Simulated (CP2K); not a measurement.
# Si2H6 (SMILES [SiH3][SiH3]) at PBE/TZV2P-MOLOPT-PBE-GTH (core potential)

What is the energy change on altering one bond length of Si2H6 at PBE/TZV2P-MOLOPT-PBE-GTH (core potential)? 

The results are computed with CP2K 2026.2.

## Step 1: Starting point

The species is Si2H6 (8 atoms), meant as a singlet with charge 0. As SMILES, `[SiH3][SiH3]`. Geometry: relaxed at PBE0-D4/def2-TZVP.

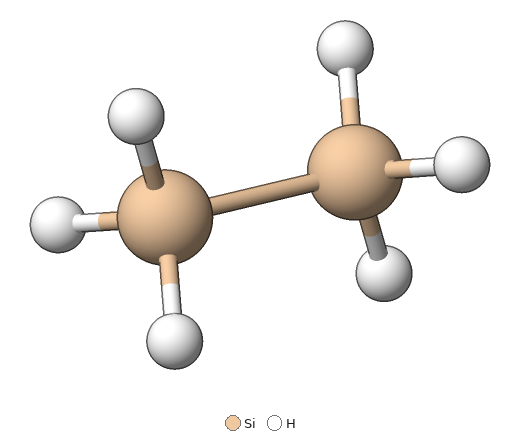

The structure, seen from a chosen angle (silicon light orange, hydrogen white).

## Step 2: The energy at PBE/TZV2P-MOLOPT-PBE-GTH (core potential)

Input file molecule.xyz:

```xyz
8

Si    -0.340500     0.490200    -1.004900
Si     0.363500    -0.504400     0.991000
H      0.833900     0.948200    -1.794900
H     -1.112900    -0.483900    -1.821900
H     -1.208000     1.664100    -0.717900
H      1.139000     0.468600     1.806300
H      1.228100    -1.680500     0.704000
H     -0.811000    -0.959200     1.782600
```

Input file run.inp:

```
&GLOBAL
  PROJECT_NAME run
  RUN_TYPE ENERGY
  PRINT_LEVEL MEDIUM
&END
&FORCE_EVAL
  METHOD QUICKSTEP
  &DFT
    BASIS_SET_FILE_NAME BASIS_MOLOPT_UZH
    POTENTIAL_FILE_NAME POTENTIAL_UZH
    &QS
      METHOD GPW
      EPS_DEFAULT 1.0E-10
    &END
    &MGRID
      CUTOFF 400
      REL_CUTOFF 50
      NGRIDS 4
    &END
    # no periodic images
    &POISSON
      PERIODIC NONE
      POISSON_SOLVER MULTIPOLE
    &END
    &SCF
      SCF_GUESS ATOMIC
      EPS_SCF 1.0E-06
      MAX_SCF 100
      ADDED_MOS 3
      &DIAGONALIZATION
        ALGORITHM STANDARD
      &END
      &MIXING
        METHOD DIRECT_P_MIXING
        ALPHA 0.4
      &END
    &END
    &XC
      &XC_FUNCTIONAL PBE
      &END
    &END
    &PRINT
      &MOMENTS
        PERIODIC F
        REFERENCE COM
        MAX_MOMENT 1
      &END
      &MO ON
        ENERGIES T
        OCCUPATION_NUMBERS T
        NDIGITS 6
        &EACH
          QS_SCF 0
        &END
        ADD_LAST NUMERIC
      &END
      &HIRSHFELD OFF
      &END
    &END
  &END
  # structure
  &SUBSYS
    &CELL
      ABC 9.4 10.3 10.6
      PERIODIC NONE
    &END
    &TOPOLOGY
      COORD_FILE_NAME molecule.xyz
      COORD_FILE_FORMAT XYZ
      &CENTER_COORDINATES
      &END
    &END
    &KIND Si
      BASIS_SET TZV2P-MOLOPT-PBE-GTH-q4
      POTENTIAL GTH-PBE-q4
    &END
    &KIND H
      BASIS_SET TZV2P-MOLOPT-PBE-GTH-q1
      POTENTIAL GTH-PBE-q1
    &END
  &END
&END
```

The run is started by

```
OMP_NUM_THREADS=1 cp2k.psmp -i run.inp > run.out 2>&1
```

Output:

```text
CP2K| version string:                                       CP2K version 2026.2
[...]
 GLOBAL| Method name                                                        CP2K
[...]
 GLOBAL| Run type                                                         ENERGY
[...]
 DFT| Spin restricted Kohn-Sham (RKS) calculation                            RKS
 DFT| Multiplicity                                                             1
[...]
 DFT| Charge                                                                   0
[...]
 FUNCTIONAL| PBE:
 QS| Method:                                                                 GPW
[...]
 QS| Density cutoff [a.u.]:                                                200.0
[...]
 QS| Relative density cutoff [a.u.]:                                        25.0
[...]
                             - Atoms:                                          8
[...]
                             - Spherical basis functions:                    142
[...]
 Number of electrons:                                                         14
[...]
     1 P_Mix/Diag. 0.40E+00    1.1     0.63817210       -10.8558602139 -1.09E+01
[...]
    11 DIIS/Diag.  0.18E-05    1.2     0.00000083       -11.3661218582 -1.01E-08
  *** SCF run converged in    11 steps ***
[...]
  Overlap energy of the core charge distribution:               0.00000005220644
  Self energy of the core charge distribution:                -28.95461344424838
  Core Hamiltonian energy:                                      7.23946109541394
  Hartree energy:                                              14.80734684283116
  Exchange-correlation energy:                                 -4.45831640436900
  Total energy:                                               -11.36612185816583
[...]
                     Mulliken Population Analysis
 #  Atom  Element  Kind  Atomic population                           Net charge
       1     Si       1          3.729493                              0.270507
       2     Si       1          3.729494                              0.270506
       3     H        2          1.090315                             -0.090315
       4     H        2          1.090238                             -0.090238
       5     H        2          1.089956                             -0.089956
       6     H        2          1.090232                             -0.090232
       7     H        2          1.089965                             -0.089965
       8     H        2          1.090307                             -0.090307
 # Total charge                             14.000000                 -0.000000
[...]
  Dipole moment [Debye]
    X= -0.9285068E-04 Y=  0.9682645E-04 Z=  0.1124758E-03  Total=      0.0001751
 ENERGY| Total FORCE_EVAL ( QS ) energy [hartree]            -11.366121858165833
[...]
```

Wall time 16 s (1 thread of AMD EPYC 9R14 (Zen 4), shared host); peak memory 0.84 GiB.

## Step 3: The distorted shape at the same level

Input file qs.inp:

```
&GLOBAL
    PROJECT qs
    RUN_TYPE ENERGY
    PRINT_LEVEL MEDIUM
&END GLOBAL
&FORCE_EVAL
    METHOD QUICKSTEP
    &DFT
        BASIS_SET_FILE_NAME BASIS_MOLOPT_UZH
        POTENTIAL_FILE_NAME POTENTIAL_UZH
        CHARGE 0
        MULTIPLICITY 1
        &QS
            METHOD GPW
            EPS_DEFAULT 1.0E-10
        &END QS
        &MGRID
            CUTOFF 400
            REL_CUTOFF 50
            NGRIDS 4
        &END MGRID
        &POISSON
            PERIODIC NONE
            POISSON_SOLVER MULTIPOLE
        &END POISSON
        &SCF
            SCF_GUESS ATOMIC
            EPS_SCF 1.0E-06
            MAX_SCF 30
            &OT ON
                MINIMIZER DIIS
                PRECONDITIONER FULL_SINGLE_INVERSE
            &END OT
            &OUTER_SCF
                EPS_SCF 1.0E-06
                MAX_SCF 8
            &END OUTER_SCF
        &END SCF
        &XC
            &XC_FUNCTIONAL PBE
            &END XC_FUNCTIONAL
        &END XC
        &PRINT
            &MOMENTS
                PERIODIC F
                REFERENCE COM
                MAX_MOMENT 1
            &END MOMENTS
            &MO_CUBES
                NLUMO 5
                NHOMO -1
                WRITE_CUBE F
            &END MO_CUBES
            &HIRSHFELD OFF
            &END HIRSHFELD
        &END PRINT
    &END DFT
    &SUBSYS
        &CELL
            ABC [angstrom] 9.7 10.7 10.6
            PERIODIC NONE
        &END CELL
        &COORD
            Si    -0.080242     0.138019    -1.091003
            Si     0.623758    -0.856581     0.904897
            H      1.094158     0.596019    -1.881003
            H     -0.852642    -0.836081    -1.908003
            H     -1.208000     1.664100    -0.717900
            H      1.399258     0.116419     1.720197
            H      1.488358    -2.032681     0.617897
            H     -0.550742    -1.311381     1.696497
        &END COORD
        &TOPOLOGY
            &CENTER_COORDINATES
            &END CENTER_COORDINATES
        &END TOPOLOGY
        &KIND Si
            BASIS_SET TZV2P-MOLOPT-PBE-GTH-q4
            POTENTIAL GTH-PBE-q4
        &END KIND
        &KIND H
            BASIS_SET TZV2P-MOLOPT-PBE-GTH-q1
            POTENTIAL GTH-PBE-q1
        &END KIND
    &END SUBSYS
&END FORCE_EVAL
```

The run is started by

```
OMP_NUM_THREADS=1 cp2k.psmp qs.inp > qs.out
```

Output (excerpt; [...] marks lines left out):

```text
CP2K| version string:                                       CP2K version 2026.2
[...]
 GLOBAL| Method name                                                        CP2K
[...]
 GLOBAL| Run type                                                         ENERGY
[...]
 DFT| Spin restricted Kohn-Sham (RKS) calculation                            RKS
 DFT| Multiplicity                                                             1
[...]
 DFT| Charge                                                                   0
[...]
 FUNCTIONAL| PBE:
 QS| Method:                                                                 GPW
[...]
 QS| Density cutoff [a.u.]:                                                200.0
[...]
 QS| Relative density cutoff [a.u.]:                                        25.0
[...]
                             - Atoms:                                          8
[...]
                             - Spherical basis functions:                    142
[...]
 Number of electrons:                                                         14
[...]
     1 OT DIIS     0.80E-01    1.3     0.12347038       -10.5959233766 -1.06E+01
[...]
    18 OT DIIS     0.80E-01    1.4     0.00000077       -11.3326168336 -1.35E-10
  *** SCF run converged in    18 steps ***
[...]
  Overlap energy of the core charge distribution:               0.00000004350511
  Self energy of the core charge distribution:                -28.95461344424838
  Core Hamiltonian energy:                                      7.06777526777889
  Hartree energy:                                              14.93802268052233
  Exchange-correlation energy:                                 -4.38380138112057
  Total energy:                                               -11.33261683356261
[...]
                     Mulliken Population Analysis
 #  Atom  Element  Kind  Atomic population                           Net charge
       1     Si       1          3.732928                              0.267072
       2     Si       1          3.713241                              0.286759
       3     H        2          1.079200                             -0.079200
       4     H        2          1.079160                             -0.079160
[...]
  Dipole moment [Debye]
    X=  0.3818171E+00 Y= -0.5165131E+00 Z= -0.1360830E-01  Total=      0.6424604
[...]
 HOMO - LUMO gap [eV] :    5.649844
 ENERGY| Total FORCE_EVAL ( QS ) energy [hartree]            -11.332616833562614
[...]
```

It took 28 s on 1 thread of AMD EPYC 9R14 (Zen 4), shared host; peak memory 0.89 GiB.

## Step 4: Outcome

Level: PBE/TZV2P-MOLOPT-PBE-GTH (core potential).

| quantity | value |
| --- | --- |
| first shape: total energy | -11.36612 Eh |
| first shape: dipole moment | 0.00 D |
| first shape: HOMO energy | -7.25 eV |
| first shape: LUMO energy | -0.47 eV |
| first shape: HOMO–LUMO gap | 6.78 eV |
| distorted shape: total energy | -11.33262 Eh |
| distorted shape: dipole moment | 0.64 D |
| distorted shape: HOMO energy | -7.21 eV |
| distorted shape: LUMO energy | -1.56 eV |
| distorted shape: HOMO–LUMO gap | 5.65 eV |
| energy change with the Si1–H5 bond stretched from 1.488 to 1.934 Å | 0.912 eV |

What this shows: With the Si1–H5 bond stretched from 1.488 to 1.934 Å the energy rises by 0.91 eV (88.0 kJ/mol). The first shape isn't relaxed at this level, so the change isn't measured from a minimum.
